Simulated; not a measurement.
# A ladder of settings on generalised stacking fault on (110) of a KCl-RbCl solid solution (80 atoms)

One fixed geometry of generalised stacking fault on (110) of a KCl-RbCl solid solution (80 atoms) is solved on a ladder of settings. A setting counts as converged where the r.m.s. difference of forces stays under 1 % of the r.m.s. force.

Main program and level: unnamed code; Kohn-Sham DFT, PBE, PAW (set soft_2), plane waves.

## Step 1: The starting structure

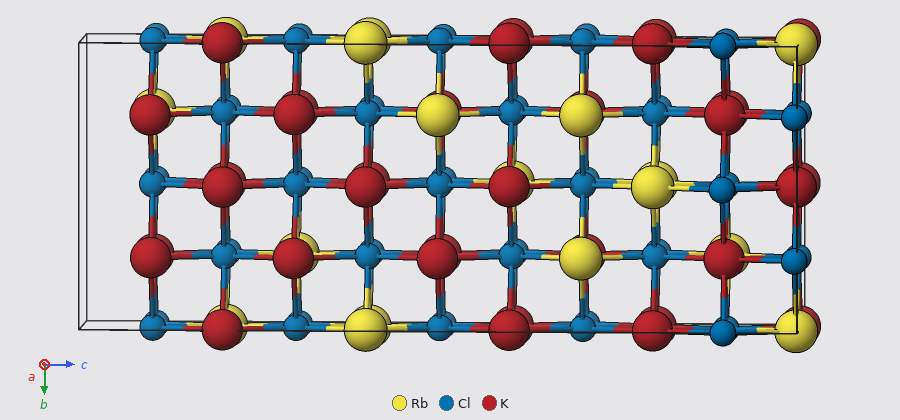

The cell as given, from the side, with the c axis across the page (rubidium yellow, chlorine blue, potassium red). Some periodic images of atoms are drawn too.

The cell holds 80 atoms: 13 Rb, 40 Cl and 27 K. Its edges and angles: a = 7.339 Å, b = 10.379 Å, c = 26.137 Å, α = 90.0°, β = 85.3°, γ = 90.0°. It derives from KCl and RbCl. CsCl-type KCl lattice (a = 3.6697 Å, the value set for the mixture), cell with z along [110], 2 x 2 x 5 periods; the third cell vector is tilted by 0.583 of [001] and lengthened by 0.1 Å, so the cell holds one fault; displaced by a Gaussian of 0.01 Å; 13 of 40 K sites given to Rb at random (lattice constant by Vegard's rule between KCl and RbCl).

Limits known from the start: The host structure and its lattice constant were typed by rule, without a check against the phase diagram.

## Step 2: Plane-wave single point

This run is the reference for what follows, at a cutoff of 420 eV.

input.yaml

```yaml
crystal:
  lattice:
    - [7.3394, 0.0, 0.0]
    - [0.0, 10.37948, 0.0]
    - [2.14068, 0.0, 26.0487]
  atoms:
    - { symbol: Rb, position: [0.70875, 0.00092, 0.99566] }
    - { symbol: Cl, position: [0.22043, 0.00062, 0.09925] }
    - { symbol: K, position: [0.21009, 0.99894, 0.99608] }
    - { symbol: Cl, position: [0.7223, 0.9991, 0.09992] }
    - { symbol: K, position: [0.7072, 0.49869, 0.99572] }
    - { symbol: Cl, position: [0.22253, 0.49817, 0.09923] }
    - { symbol: K, position: [0.20705, 0.49943, 0.99551] }
    - { symbol: Cl, position: [0.72401, 0.49891, 0.09929] }
    - { symbol: K, position: [0.9726, 0.25071, 0.09866] }
    - { symbol: Cl, position: [0.19323, 0.24935, 0.19882] }
    - { symbol: Rb, position: [0.47109, 0.24975, 0.0991] }
    - { symbol: Cl, position: [0.69361, 0.24953, 0.19853] }
    - { symbol: K, position: [0.94399, 0.99888, 0.19899] }
    - { symbol: Cl, position: [0.16369, 0.00132, 0.29812] }
    - { symbol: Rb, position: [0.44179, 0.00078, 0.19902] }
    - { symbol: Cl, position: [0.66328, 0.99887, 0.29884] }
    - { symbol: K, position: [0.96963, 0.74814, 0.09963] }
    - { symbol: Cl, position: [0.19091, 0.75033, 0.19914] }
    - { symbol: K, position: [0.4726, 0.75142, 0.09866] }
    - { symbol: Cl, position: [0.69316, 0.74958, 0.1989] }
    - { symbol: K, position: [0.94167, 0.50196, 0.19937] }
    - { symbol: Cl, position: [0.16272, 0.49997, 0.29846] }
    - { symbol: K, position: [0.44205, 0.50155, 0.19845] }
    - { symbol: Cl, position: [0.66364, 0.49973, 0.29901] }
    - { symbol: K, position: [0.91126, 0.24855, 0.29879] }
    - { symbol: Cl, position: [0.13332, 0.25023, 0.39814] }
    - { symbol: K, position: [0.41417, 0.24952, 0.29866] }
    - { symbol: Cl, position: [0.63153, 0.25172, 0.39778] }
    - { symbol: Rb, position: [0.88123, 0.99859, 0.39799] }
    - { symbol: Cl, position: [0.10458, 0.00269, 0.49788] }
    - { symbol: Rb, position: [0.38078, 0.00218, 0.39826] }
    - { symbol: Cl, position: [0.60513, 0.99894, 0.49801] }
    - { symbol: K, position: [0.91302, 0.74991, 0.29759] }
    - { symbol: Cl, position: [0.13218, 0.75149, 0.3978] }
    - { symbol: Rb, position: [0.41296, 0.75012, 0.2985] }
    - { symbol: Cl, position: [0.63415, 0.7496, 0.39834] }
    - { symbol: K, position: [0.88456, 0.50076, 0.39757] }
    - { symbol: Cl, position: [0.1022, 0.49905, 0.49769] }
    - { symbol: K, position: [0.3847, 0.49924, 0.39807] }
    - { symbol: Cl, position: [0.60403, 0.50026, 0.49752] }
    - { symbol: Rb, position: [0.85508, 0.24981, 0.49807] }
    - { symbol: Cl, position: [0.07436, 0.24918, 0.5978] }
    - { symbol: K, position: [0.35557, 0.25017, 0.49754] }
    - { symbol: Cl, position: [0.57675, 0.24835, 0.59776] }
    - { symbol: K, position: [0.82659, 0.99892, 0.59714] }
    - { symbol: Cl, position: [0.0484, 0.99979, 0.6969] }
    - { symbol: K, position: [0.32914, 0.99889, 0.59774] }
    - { symbol: Cl, position: [0.54505, 0.00089, 0.6967] }
    - { symbol: K, position: [0.8566, 0.75044, 0.49765] }
    - { symbol: Cl, position: [0.07524, 0.74896, 0.59783] }
    - { symbol: K, position: [0.35747, 0.75048, 0.49779] }
    - { symbol: Cl, position: [0.57502, 0.74877, 0.59786] }
    - { symbol: K, position: [0.82553, 0.49884, 0.59711] }
    - { symbol: Cl, position: [0.04652, 0.4991, 0.69631] }
    - { symbol: Rb, position: [0.32596, 0.49942, 0.59705] }
    - { symbol: Cl, position: [0.54588, 0.50057, 0.69699] }
    - { symbol: Rb, position: [0.79734, 0.25001, 0.69702] }
    - { symbol: Cl, position: [0.01574, 0.24898, 0.79682] }
    - { symbol: K, position: [0.29654, 0.24964, 0.69698] }
    - { symbol: Cl, position: [0.51892, 0.25107, 0.79683] }
    - { symbol: K, position: [0.76888, 0.00029, 0.79629] }
    - { symbol: Cl, position: [0.98779, 0.9996, 0.89657] }
    - { symbol: K, position: [0.26905, 0.00109, 0.79594] }
    - { symbol: Cl, position: [0.48942, 0.00119, 0.896] }
    - { symbol: Rb, position: [0.79482, 0.74889, 0.69675] }
    - { symbol: Cl, position: [0.01469, 0.74988, 0.79577] }
    - { symbol: K, position: [0.29874, 0.74961, 0.69764] }
    - { symbol: Cl, position: [0.51807, 0.74917, 0.79655] }
    - { symbol: Rb, position: [0.76672, 0.50013, 0.79658] }
    - { symbol: Cl, position: [0.99049, 0.50137, 0.89549] }
    - { symbol: Rb, position: [0.26924, 0.50019, 0.79643] }
    - { symbol: Cl, position: [0.49057, 0.49923, 0.89666] }
    - { symbol: K, position: [0.73685, 0.24854, 0.89646] }
    - { symbol: Cl, position: [0.96048, 0.24951, 0.99587] }
    - { symbol: K, position: [0.23967, 0.24925, 0.89615] }
    - { symbol: Cl, position: [0.45865, 0.2492, 0.99604] }
    - { symbol: K, position: [0.7397, 0.74971, 0.89558] }
    - { symbol: Cl, position: [0.95858, 0.74949, 0.99572] }
    - { symbol: Rb, position: [0.24018, 0.75033, 0.89632] }
    - { symbol: Cl, position: [0.46188, 0.75161, 0.99571] }
kpoints:
  mp_grid: { grid: [2, 1, 1] }
hamiltonian:
  xc: pbe
scf:
  occupations: { method: gaussian, width: 0.05 }
output:
  forces: true
  stress: true
  populations: true
  dos:
    method: { smearing: { sigma: 0.15 } }
    de: 0.1
    projected: { site_lists: { Cl: [Cl], K: [K], Rb: [Rb] } }
  eigenvalues: true
  write_density: true
  write_potential: true
  volumetric_format: npy
  elf: true
```

Run with:

```
> dft run input.yaml --threads 4 --pin off --max-ram 8192MiB --backend cpu --events-out ev --progress --plain --runs-dir out
```

Numbers of over 12 decimals in the logs are rounded to 6 here.

Log:

```text
Engine: dft, aarch64-unknown-linux-gnu
Pseudopotentials: kind: paw
Pseudopotential: Rb, paw, valence charge 9, recommended cutoff 420 eV (normal), Rb.paw
Pseudopotential: Cl, paw, valence charge 7, recommended cutoff 420 eV (normal), Cl.paw
Pseudopotential: K, paw, valence charge 9, recommended cutoff 420 eV (normal), K.paw
Functional definition: PBE
  parameter kappa = 0.804
  parameter beta = 0.066725
  exchange = pbe_x(kappa = kappa, mu = beta*pi^2/3)
  correlation = pbe_c(beta = beta)
Crystal: 80 atoms, lattice volume = 1984.368 Å³
Basis set: ecut = 420 eV, 38857 PW (Γ), exchange–correlation on 100×144×360 points (8 copies of the dense FFT grid, shifted against one another)
Bands: 400, of which v1, the nominal top of the filled ones, is band 320 counted from 1 (319 counted from 0)
Symmetry: 1 space group operations
Space group: P1 (ITA 1), of the structure as read, at distance tolerance 1.3e-4 Å
k-points: 2
Non-local potential: Rb, projectors of the file, l = 0: 3, l = 1: 2, l = 2: 2
Non-local potential: Cl, projectors of the file, l = 0: 2, l = 1: 2, l = 2: 2
Non-local potential: K, projectors of the file, l = 0: 3, l = 1: 2, l = 2: 2
PAW form: soft (Blöchl's): semilocal exchange-correlation on the pseudo side does not see the compensation charge
PAW one-centre angular grid: Rb, 110 points (default); XC on 64 Gauss nodes
PAW one-centre angular grid: Cl, 110 points (default); XC on 64 Gauss nodes
PAW one-centre angular grid: K, 110 points (default); XC on 64 Gauss nodes
Initial density: superposition of atomic densities (neutral atoms: chi_scale 0, normalization atom), corrected by the library's trained network
Initial wavefunctions: pseudopotential atomic-orbital guess
Functional: x = pbe(κ = 0.804, μ = 0.219515), c = pbe(β = 0.066725)
SCF iter   1: F=—  HF=-127320.299617 eV  |F-HF|=—  |Δ(HF+E_count)|=         —  Δρ=4.00e-4  dr2=1.08e-2  ethr=1.77e-3  ⟨swp⟩=12.5  Hψ=4758  notcnv=0  defer=47
preconditioner: auto → Resta (q_TF=auto, 2.259 Å⁻¹)  ε∞=2.9  [insulator: Δε(μ)=5.513 eV  Ē_g=14.319 eV  σ=0.050 eV  W_gap=1.00  n_scr=398 (ndim 8)  ℏωp=19.7 eV  f_vac=0.003  D(μ)=0.00/eV (n_scr^D=0)  ε∞_Penn≈2.9]
SCF iter   2: F=—  HF=-127320.276260 eV  |F-HF|=—  |Δ(HF+E_count)|=   2.34e-2  Δρ=2.23e-4  dr2=2.94e-3  ethr=1.68e-6  ⟨swp⟩=3.5  Hψ=1892  notcnv=0  defer=49
SCF iter   3: F=—  HF=-127320.275305 eV  |F-HF|=—  |Δ(HF+E_count)|=   9.55e-4  Δρ=9.78e-5  dr2=2.76e-4  ethr=4.59e-7  ⟨swp⟩=2.0  Hψ=1137  notcnv=0  defer=49
SCF iter   4: F=—  HF=-127320.275249 eV  |F-HF|=—  |Δ(HF+E_count)|=   5.63e-5  Δρ=3.64e-5  dr2=3.12e-5  ethr=4.31e-8  ⟨swp⟩=3.0  Hψ=1098  notcnv=0  defer=49
SCF iter   5: F=—  HF=-127320.273832 eV  |F-HF|=—  |Δ(HF+E_count)|=   1.42e-3  Δρ=7.55e-6  dr2=1.07e-6  ethr=4.88e-9  ⟨swp⟩=2.0  Hψ=1397  notcnv=0  defer=54
SCF iter   6: F=—  HF=-127320.273833 eV  |F-HF|=—  |Δ(HF+E_count)|=   7.58e-7  Δρ=1.98e-6  dr2=1.22e-7  ethr=1.68e-10  ⟨swp⟩=2.0  Hψ=1217  notcnv=0  defer=54
SCF iter   7: F=-127320.273833 eV  HF=-127320.273833 eV  |F-HF|=8.00e-10  |Δ(HF+E_count)|=   7.99e-9  Δρ=7.14e-7  dr2=8.33e-9  ethr=1.56e-11  ⟨swp⟩=17.5  Hψ=6683  notcnv=0
SCF 1 converged in 7 iterations: F = -127320.273833 eV  dr2 = 8.33e-9
  greatest PAW one-centre occupation: 0.988 electrons in one spin orbital (limit 2), on the K atom at site 8 (counted from 0), in its partial waves of l = 0
SCF converged after 7 iterations
Free energy (F): -127320.273833 eV
Harris-Foulkes:  -127320.273833 eV  (|F-HF|=8.00e-10)
Internal energy: -127320.273833 eV  (E = F + TS)
E sigma→0 (E₀):  -127320.273833 eV
Fermi energy:    6.421015 eV
--- Per-component energies (eV) ---
  E_band       = -3488.323106
  E_kinetic    = 15944.294967
  E_local      = -27223.069783  (includes V_loc(G=0)·N_el)
  E_nonlocal   = 3740.023340
  E_hartree    = 8204.224194
  E_xc         = -9711.268944
  E_vxc        = -11218.563524  (∫ρ·V_xc dr)
  E_paw        = -81520.642419  (= ΣΔE_a)
  E_vpaw       = -1139.455466  (= ΣTr[D̂ρ^β])
  E_aug_tail   = 0.003469  (compensation charges beyond the density's cutoff)
  E_ewald      = -36753.838657
  E_smearing   = -0.000000  (= −TS)
  E_closure    = -0.000000  (closes the sum)
  Σ components = -127320.273833   (vs F -127320.273833, Δ=0.00e0)
--- Forces (eV/Å), atoms counted from 1 ---
  atom   1  Rb    -0.10855701    -0.02531911    -1.11006230
  atom   2  Cl    -0.06509816    -0.15693743     0.58072073
  atom   3  K     -0.11501693     0.00185552    -0.84371899
  atom   4  Cl     0.33966307    -0.13005002     1.10443009
  atom   5  K     -0.05981530     0.03260678    -0.78712511
  atom   6  Cl     0.01555835     0.19259249     0.64455081
  atom   7  K     -0.07501501     0.02249853    -0.75624003
  atom   8  Cl     0.14741105     0.15802385     0.65513039
  atom   9  K      0.08873111    -0.01300396     0.93197822
  atom  10  Cl    -0.20259556     0.17123008     0.13893456
  atom  11  Rb     0.20102395     0.00997339     1.32569072
  atom  12  Cl     0.18943910     0.15020831     0.16490329
  atom  13  K     -0.03205276     0.04867859    -0.00848535
  atom  14  Cl    -0.19975194     0.09089960    -0.08484541
[...]
atom  79  Rb    -0.02497645     0.02456956    -0.01978467
  atom  80  Cl    -0.13853971    -0.18072391    -0.62358832
  max |Σ_I F_I| component: 1.69e-5 eV/Å
--- Stress (GPa, compression-positive) ---
        5.185677       0.007790       0.208295
        0.007790       4.682087      -0.002948
        0.208295      -0.002948       6.431410
  P = ⅓ Tr σ = 5.4331 GPa (54.331 kbar)
--- Band table (eV) ---
  k-point 0: bands = ["-24.1645", "-24.1630", "-24.1589", "-24.1557", [... 384 levels ...], "12.0871", "12.0984", "12.1423", "12.2182", "12.2258", "12.2429", "12.2569", "12.2673", "12.2727", "12.2904", "12.3095", "12.3169"]
  k-point 1: bands = ["-24.1638", "-24.1614", "-24.1568", "-24.1507", [... 384 levels ...], "12.0980", "12.1046", "12.1361", "12.1552", "12.1711", "12.2302", "12.2432", "12.2643", "12.2742", "12.2892", "12.3255", "12.3435"]
--- Löwdin populations: 80 sites ---
  site symbol       q [e]
     0     Rb      8.1940
     1     Cl      7.6979
     2      K      8.2457
[...]
79     Cl      7.6991
  spilling = 0.004382 (of n_electrons = 640.000000)
```

Run time: 3.9 min. Hardware: 4 threads of Arm Neoverse N1, shared host; peak memory 6.6 GiB; 10 min of CPU time.

The column dr2 measures how far the density is from self-consistency, as an energy; F and HF (Harris–Foulkes) agree once it is small.

Read from the output:

```yaml
free_energy: -127320.2738 eV
free_energy_per_atom: -1591.5034 eV/atom
scf_cycles: 7
pressure: 5.433 GPa
r_m_s_force_component: 0.2531 eV/Å
longest_force: 1.484 eV/Å
fermi_energy: 6.421 eV
spacing_of_highest_filled_and_lowest_empty_level: 5.515 eV
spilling_of_the_projection: 0.004382
```

The r.m.s. force component of 0.25 eV/Å and the pressure of 5.4 GPa set the scale for the differences below.

## Step 3: Γ point alone

Γ alone is the cheapest sampling; it is sound only if the cell is large enough.

input.yaml, the sections that differ from step 2:

```yaml
kpoints:
  mp_grid: { grid: [1, 1, 1] }
output:
  forces: true
  stress: true
  populations: intrinsic
  dos:
    method: { smearing: { sigma: 0.15 } }
    de: 0.1
    projected: { site_lists: { Cl: [Cl], K: [K], Rb: [Rb] } }
  eigenvalues: true
# crystal, hamiltonian, scf: as in step 2
```

Log:

```text
[...]
Crystal: 80 atoms, lattice volume = 1984.368 Å³
Basis set: ecut = 420 eV, 38857 PW (Γ), exchange–correlation on 100×144×360 points (8 copies of the dense FFT grid, shifted against one another)
Bands: 400, of which v1, the nominal top of the filled ones, is band 320 counted from 1 (319 counted from 0)
Symmetry: 1 space group operations
[...]
k-points: 1
[...]
SCF iter   1: F=—  HF=-127316.968368 eV  |F-HF|=—  |Δ(HF+E_count)|=         —  Δρ=1.80e-3  dr2=7.63e-2  ethr=1.77e-3  ⟨swp⟩=11.0  Hψ=2107  notcnv=0  defer=47
[...]
SCF iter   7: F=-127316.920604 eV  HF=-127316.920604 eV  |F-HF|=8.22e-9  |Δ(HF+E_count)|=   3.36e-7  Δρ=1.20e-6  dr2=3.02e-8  ethr=1.56e-11  ⟨swp⟩=16.0  Hψ=2543  notcnv=0
SCF 1 converged in 7 iterations: F = -127316.920604 eV  dr2 = 3.02e-8
[...]
SCF converged after 7 iterations
Free energy (F): -127316.920604 eV
[...]
Internal energy: -127316.920604 eV  (E = F + TS)
E sigma→0 (E₀):  -127316.920604 eV
Fermi energy:    6.452268 eV
[...]
--- Forces (eV/Å), atoms counted from 1 ---
  atom   1  Rb    -0.10848788    -0.02376162    -1.13613310
  atom   2  Cl    -0.07399320    -0.14505722     0.59002761
  atom   3  K     -0.11506442     0.00059861    -0.86364441
  atom   4  Cl     0.34666437    -0.12762914     1.11759657
  atom   5  K     -0.05907320     0.03110804    -0.79885185
  atom   6  Cl     0.01144904     0.18019223     0.65044078
  atom   7  K     -0.07554963     0.02213318    -0.76946621
  atom   8  Cl     0.14800421     0.15051945     0.66154125
  atom   9  K      0.08857864    -0.01063576     0.95023271
  atom  10  Cl    -0.21175001     0.16104190     0.12858103
  atom  11  Rb     0.20065152     0.01093090     1.35079390
  atom  12  Cl     0.20019466     0.14140368     0.15085466
  atom  13  K     -0.03125724     0.04899467    -0.01291340
  atom  14  Cl    -0.20803706     0.09183569    -0.08146554
[...]
atom  79  Rb    -0.02518565     0.02349227    -0.01232934
  atom  80  Cl    -0.13682596    -0.16547999    -0.63479296
  max |Σ_I F_I| component: 1.74e-5 eV/Å
--- Stress (GPa, compression-positive) ---
        7.313436       0.007739       0.207903
        0.007739       4.587500      -0.003819
        0.207903      -0.003819       6.148977
  P = ⅓ Tr σ = 6.0166 GPa (60.166 kbar)
--- Band table (eV) ---
[...]
--- intrinsic populations: 80 sites ---
  site symbol       q [e]
     0     Rb      8.1814
     1     Cl      7.7840
     2      K      8.2343
[...]
79     Cl      7.7850
  spilling = 0.000000 (of n_electrons = 640.000000)
```

The job ended after 2.1 min (4 threads; peak memory 2.3 GiB; 3.9 min of CPU time).

Forces differ from the reference by 7.4 meV/Å r.m.s., 2.9 % of their size, over a tolerance of 1 %; the energy by +42 meV/atom, the pressure by +0.58 GPa and the gap by -0.029 eV. The setting is coarser than the default on purpose.

## Step 4: Support functions medium

With localised support functions most steps grow linearly with size, though the diagonalisation grows faster unless the density matrix is cut; this run measures error and cost at this size. The level medium gives here a grid of 30×48×108 points and a radius of 4.36 Å.

This step: Kohn-Sham DFT, PBE, PAW (set soft_2), localised support functions (medium).

input.yaml, the sections that differ from step 3:

```yaml
kpoints:
  mp_grid: { grid: [2, 1, 1] }
scf:
  occupations: { method: gaussian, width: 0.05 }
  eigensolver: { kind: { support_functions: { accuracy: medium } } }
  mixing: { beta: 0.2 }
  max_iter: 150
output:
  forces: true
  stress: true
  eigenvalues: true
# crystal, hamiltonian: as in step 3
```

Log:

```text
Warning: scf.eigensolver.kind.support_functions: disabling space-group detection — the functions' gradient is summed over unrotated k-points, so no spatial operation reduces the k-mesh or symmetrises the density; time reversal is kept, so that k and −k are solved as one point where they differ and the mesh holds both, and exact exchange and, on two spinor components, a DFT+U term hold to it where the run has them: [...]
settings of this run that can trade accuracy for cost: scf.eigensolver.kind.support_functions [...]
[...]
Crystal: 80 atoms, lattice volume = 1984.368 Å³
Basis set: ecut = 420 eV, 38857 PW (Γ), exchange–correlation on 100×144×360 points (8 copies of the dense FFT grid, shifted against one another)
Bands: 384, of which v1, the nominal top of the filled ones, is band 320 counted from 1 (319 counted from 0)
Symmetry: 1 space group operations
k-points: 2
[...]
Eigensolver: Support functions (medium, 30×48×108 points, laid for a spacing of at most 0.246777 Å, radius 4.355941 Å, 3 species' potentials softened for the grid, 3 wholly corrected for its errors in the mean over positions, 3 with the egg-box correction, energy correction by stochastic trace)
[...]
SCF iter   1: F=—  HF=-127325.589865 eV  |F-HF|=—  |Δ(HF+E_count)|=         —  Δρ=3.81e-2  dr2=4.71e1  ethr=1.00e-1
[...]
SCF iter  16: F=—  HF=-127320.281161 eV  |F-HF|=—  |Δ(HF+E_count)|=   5.57e-4  Δρ=8.33e-6  dr2=1.87e-6  ethr=4.12e-10  κ⁻¹=2.6e-6(r=7)
SCF iter  17: F=-127320.281641 eV  HF=-127320.281641 eV  |F-HF|=6.99e-8  |Δ(HF+E_count)|=   4.79e-4  Δρ=3.47e-6  dr2=3.06e-7  ethr=2.93e-10
SCF 1 converged in 17 iterations: F = -127320.290989 eV  dr2 = 3.06e-7
[...]
SCF converged after 17 iterations
Stability not checked: this state was not tested for a lower state beside it, because the mixer in use, unlike msr1, does not test its closes by its own steps (another_mixer; see scf.mixing.algorithm and scf.lower_state_search)
Free energy (F): -127320.290989 eV
[...]
Internal energy: -127320.290989 eV  (E = F + TS)
E sigma→0 (E₀):  -127320.290989 eV
Fermi energy:    6.420919 eV
[...]
Σ components = -127320.290989   (vs F -127320.290989, Δ=0.00e0)
--- Forces (eV/Å), atoms counted from 1 ---
  atom   1  Rb    -0.10841217    -0.02531771    -1.11045392
  atom   2  Cl    -0.06534933    -0.15695163     0.58107219
  atom   3  K     -0.11450204     0.00187519    -0.84511781
  atom   4  Cl     0.33955799    -0.12998162     1.10442056
[...]
atom  80  Cl    -0.13855671    -0.18065211    -0.62453739
  max |Σ_I F_I| component: 6.57e-3 eV/Å
--- Stress (GPa, compression-positive) ---
        5.200037       0.007778       0.210461
        0.007778       4.682614      -0.002930
        0.210461      -0.002930       6.445583
  P = ⅓ Tr σ = 5.4427 GPa (54.427 kbar)
--- Band table (eV) ---
[...]
```

Elapsed: 8.8 min, on 4 threads; peak memory 2.4 GiB.

The program notes that the band table was not solved further than the SCF left it and it switched symmetry off.

Keys that differ from the reference: support_functions.accuracy = "medium", scf.max_iter = 150 and scf.mixing.beta = 0.2.

Forces differ from the reference by 0.28 meV/Å r.m.s., 0.11 % of their size, well within a tolerance of 1 %; the energy by -0.21 meV/atom. It took 8.8 min and 17 cycles; the reference's time can't be set against it, since the two runs asked for unlike analyses.

[end of part 1 of 3]

[Logs are printed without paths, hosts, clocks, repeated set-up lines and the standing remarks that a program may print on its own settings, such as how far it seeks lower states.]

[Hosts, paths, dates, database ids (printed as entryN), source tags and the programs' standing remarks are cut or masked in the printed files.]
